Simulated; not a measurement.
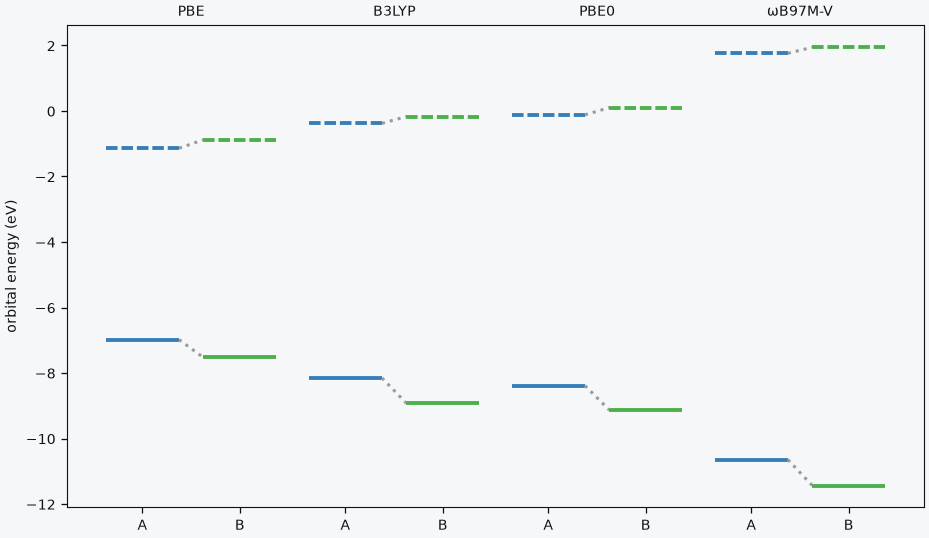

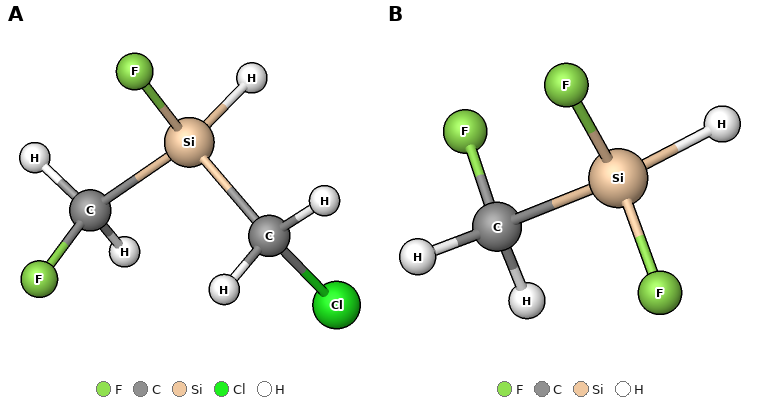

One change: A, C₂H₅ClF₂Si (SMILES FC[Si@@H](F)CCl), becomes B, CH₃F₃Si (SMILES FC[SiH](F)F). CH₂Cl (bound through C) on Si is replaced by F. HOMO (solid) and LUMO (dashed) computed in def2-TZVPP at PBE0-D4/def2-TZVP geometries, both minima by their frequencies, gas phase. Empty levels above zero depend strongly on the basis.

Q: What does the change do to HOMO and LUMO?

A: PBE: the HOMO falls by 0.54 eV, the LUMO rises by 0.26 eV, and the separation goes from 5.85 to 6.65 eV. B3LYP: the HOMO falls by 0.77 eV, the LUMO rises by 0.21 eV, and the separation goes from 7.77 to 8.75 eV. PBE0: the HOMO falls by 0.75 eV, the LUMO rises by 0.22 eV, and the separation goes from 8.27 to 9.23 eV. ωB97M-V: the HOMO falls by 0.79 eV, the LUMO rises by 0.19 eV, and the separation goes from 12.40 to 13.38 eV.

Q: Do the functionals agree on the effect?

A: They agree on the direction for both levels; the HOMO shift lies between −0.79 and −0.54 eV and the LUMO shift between 0.19 and 0.26 eV, while the separations themselves differ by up to 6.7 eV between functionals.

Caveats: one conformer of each flexible molecule.
